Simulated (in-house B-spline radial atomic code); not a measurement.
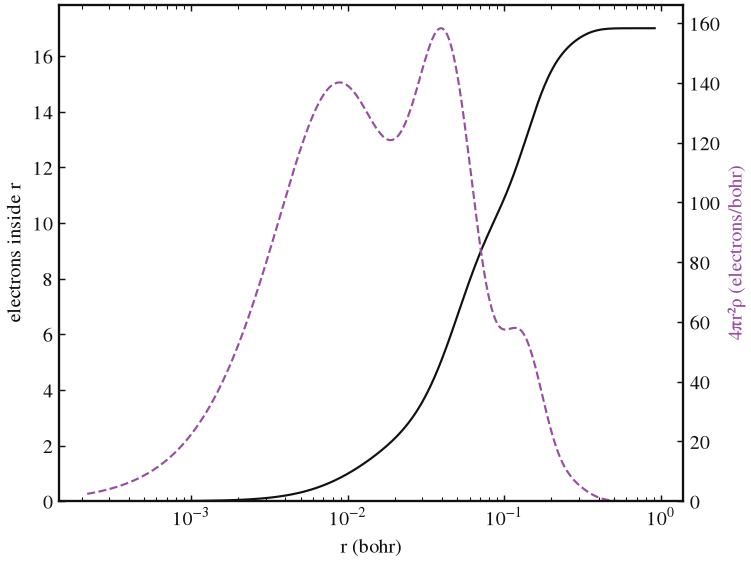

System: U⁷⁵⁺ (Z = 92, 17 electrons), configuration [Ne] 3s1 3p5 4d1 (open shells shared over both j by 2j + 1). The calculation used an in-house B-spline radial code at this level: Dirac-Hartree-Fock, average of configuration, Fermi nucleus, basis-set limit.

The plot shows the number of electrons inside radius r (solid) and the radial density 4πr²ρ (dashed).

Question: Describe it and give its main numbers.

Answer: The count levels off at 17 electrons. Half of them lie within 0.0655 bohr, 90 % within 0.193 bohr and 99 % within 0.347 bohr. The radial density has minima at 0.019 and 0.10 bohr, where the count stands at 2.1 and 11.0; these part the shells that the density resolves.

Time and hardware: the calculation behind this needed 0.46 s of wall time on one thread (processor not recorded).
